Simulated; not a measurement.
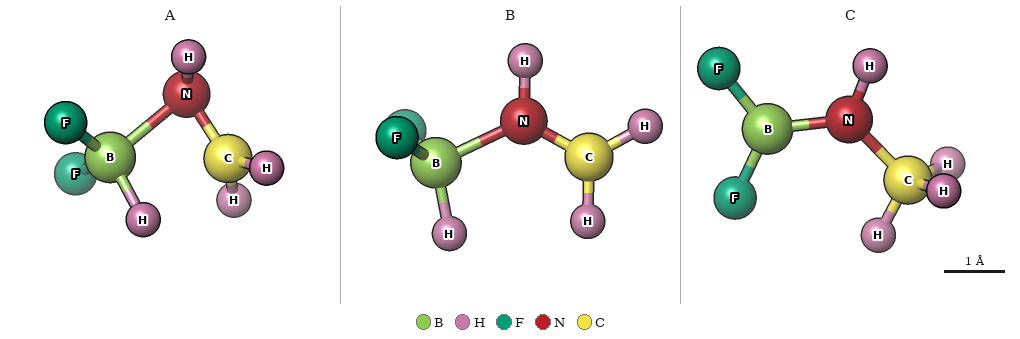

Three geometries of CH4BF2N: a saddle point and the two minima that it joins, in shuffled order. The picture is a ball-and-stick view, seen at a tilt. Sticks join atoms that are closer than about 1.2 times the sum of their covalent radii (a little more with hydrogen).

Stationary points at PBE0-D4/def2-TZVP, single-point energies with CCSD(T)/CBS (def2-TZVPP where no basis is named). The energies are electronic, without zero-point or thermal terms, and both ends are the minima reached downhill from the saddle, with any fragments still in contact. CCSD(T)/CBS stands for a frozen-core estimate: MP2 correlation extrapolated from def2-TZVPP and def2-QZVPP, CCSD(T) minus MP2 from the smaller set.

Question: Which frame is the transition state, what reaction does it lead through, and what barrier is to be expected?

Answer: Frame A is the saddle point. From B over the saddle to C, a bond forms: C–H (2.70 → 1.84 → 1.09 Å). A bond breaks: B–H (1.22 → 1.28 → 2.62 Å). Bonds that stay but change much: B–N (1.65 → 1.69 → 1.39 Å). The saddle has one imaginary mode, 560i cm⁻¹. With CCSD(T)/CBS the barrier is 1.62 eV from B and 3.33 eV from C, and C lies 1.71 eV below B.

Timing: 3 of the runs behind this (PBE0-D4/def2-TZVP vibrational analysis; inputs of 9 atoms) took 65 to 71 s of wall time each, on 4 threads (processor not recorded). The program was a development build.
